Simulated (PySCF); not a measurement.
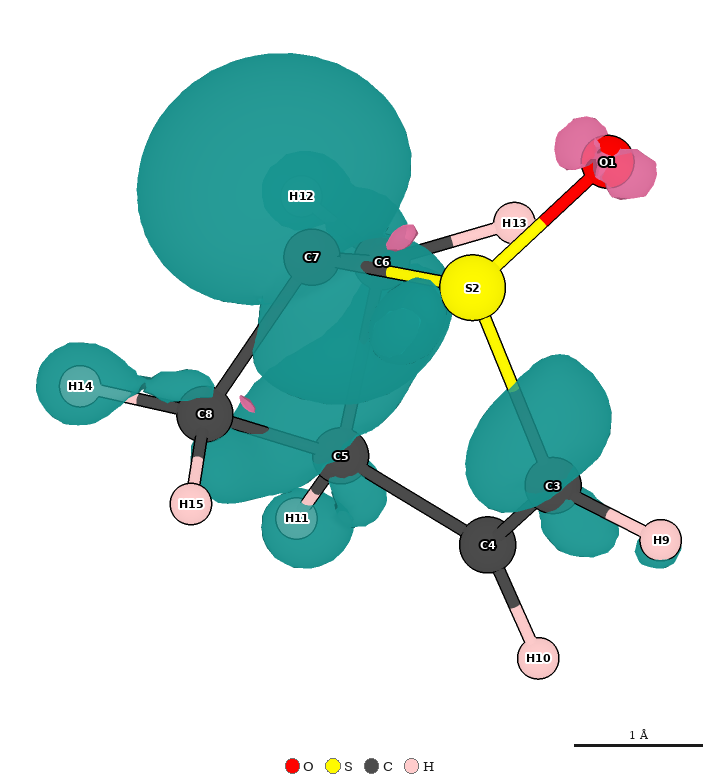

*C$_{6}$H$_{7}$OS (doublet). Isosurfaces of the spin density at +0.02 (teal) and −0.02 e/Å³ (pink), seen at a tilt.*

Geometry: GFN2-xTB.

Theory: PySCF, UKS B3LYP, pcH-1 on C H O S, non-relativistic, mean-field spin-orbit, GIAO.

```yaml
atoms:
  - { symbol: O, position_ang: [0.5617, 2.8031, 0.1720] }
  - { symbol: S, position_ang: [0.6906, 1.6001, 0.9974] }
  - { symbol: C, position_ang: [1.6430, 0.4226, -0.0720] }
  - { symbol: C, position_ang: [1.0767, -0.6247, -0.6408] }
  - { symbol: C, position_ang: [-0.3693, -0.9252, -0.4092] }
  - { symbol: C, position_ang: [-1.1852, 0.3768, -0.6246] }
  - { symbol: C, position_ang: [-0.8287, 0.6622, 0.8093] }
  - { symbol: C, position_ang: [-0.6587, -0.8024, 1.1108] }
  - { symbol: H, position_ang: [2.6684, 0.7195, -0.2081] }
  - { symbol: H, position_ang: [1.6340, -1.2891, -1.2890] }
  - { symbol: H, position_ang: [-0.7152, -1.8252, -0.9175] }
  - { symbol: H, position_ang: [-2.2425, 0.1750, -0.7838] }
  - { symbol: H, position_ang: [-0.8261, 1.0956, -1.3594] }
  - { symbol: H, position_ang: [-1.5878, -1.2965, 1.3918] }
  - { symbol: H, position_ang: [0.1347, -1.0837, 1.8010] }
```

Q: Which atoms carry the spin?

A: The unpaired spin (1 electron) lies mostly on C7 (about 0.7), in electrons by Hirshfeld's partition.

Time and hardware: the PySCF run behind this (15 atoms in its input) took 3.1 min of wall time on one thread of Intel Xeon at 2.5 GHz, with a peak memory of 1 GiB. The host was shared with other jobs, which can slow a run.
